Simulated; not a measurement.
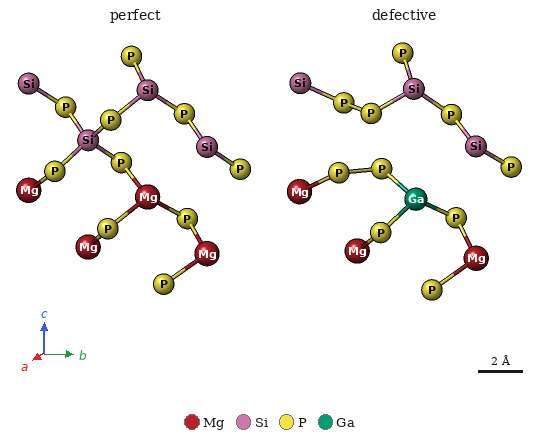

Left: perfect MgSiP$_{2}$. Right: the same region with a pair of point defects, after relaxing the atoms in a supercell of 64 sites. The picture is a ball-and-stick view of the atoms within 6.0 Å of one point, in a slice 3.4 Å thick across the line of sight, seen slightly off an axis.

The calculation used DFT, PBEsol, PAW, plane waves. (plane-wave cutoff 420 eV; k-point mesh 1 × 1 × 1; mesh shifted by (0.25, 0.25, 0.25); no spin polarisation) Fermi-Dirac smearing of 0.01 eV. A uniform background neutralises the charged cell. The axes drawn are those of the host's conventional cell.

### Which defect is it?

A magnesium atom is replaced by gallium and a silicon atom is taken out (a vacancy), the two sites 3.8 Å apart.

The charge state of the cell is +1.

### How does the lattice respond?

In the host the Mg atom has 4 P at 2.54 Å; the Ga atom ends with 4 P at 2.40 to 2.47 Å. Around the empty Si site the host had 4 P at 2.25 Å; after relaxation the nearest atoms are 4 P at 1.75 to 1.96 Å. Of the host's atoms, a phosphorus atom moves furthest from its site, by 0.84 Å. The Ga atom itself moves 0.11 Å from where it was put.

Limits of the set-up: the cell is charged, on a uniform background, and energies carry no finite-size correction.

Timing: the PBEsol relaxation behind this (63 atoms in its input) took 2.1 min (wall time) on 7 threads of Arm Neoverse V2. Command: `dft run in.yaml --threads 7 --pin off --max-ram 13300MiB --runs-dir r --events-out ev --progress --plain`. The machine was shared with other jobs. The program was a development build.
